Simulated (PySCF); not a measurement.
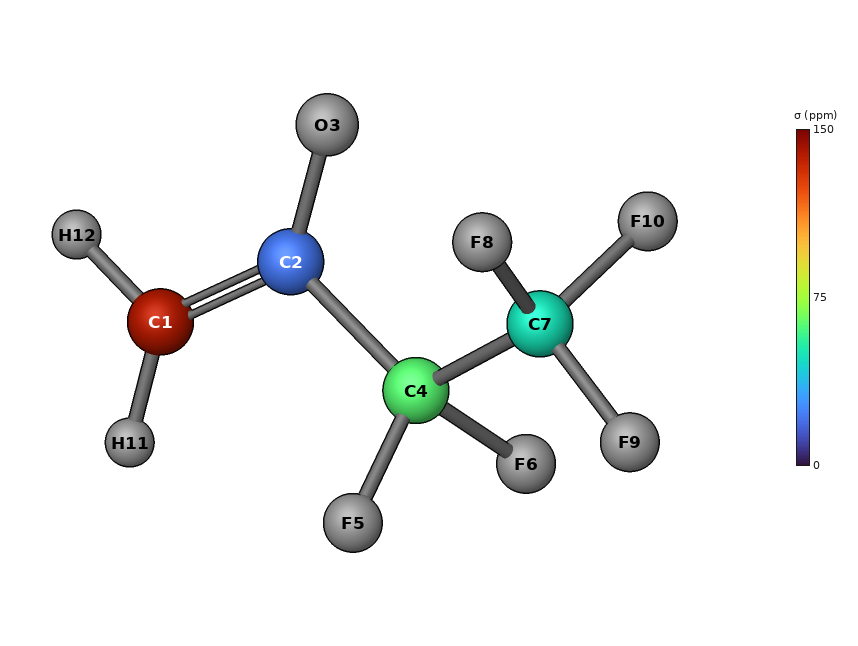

Atoms are coloured by their isotropic NMR shieldings (C only, the others grey). Charge −1, singlet. Geometry: a frame of a GFN2-xTB molecular-dynamics simulation, not a minimum. Method: GIAO PBE0/pcSseg-1 NMR shielding, non-relativistic, gas phase (PySCF 2.14.0).

Give the isotropic NMR shieldings of the C atoms atom by atom.

| atom | σ (ppm) |
| --- | --- |
| C1 | 138.4 |
| C2 | 22.0 |
| C4 | 62.9 |
| C7 | 49.8 |

Time and hardware: the PBE0/pcSseg-1 NMR shielding run behind this (12 atoms in its input) needed 60 s (wall time) on one thread (processor not recorded).
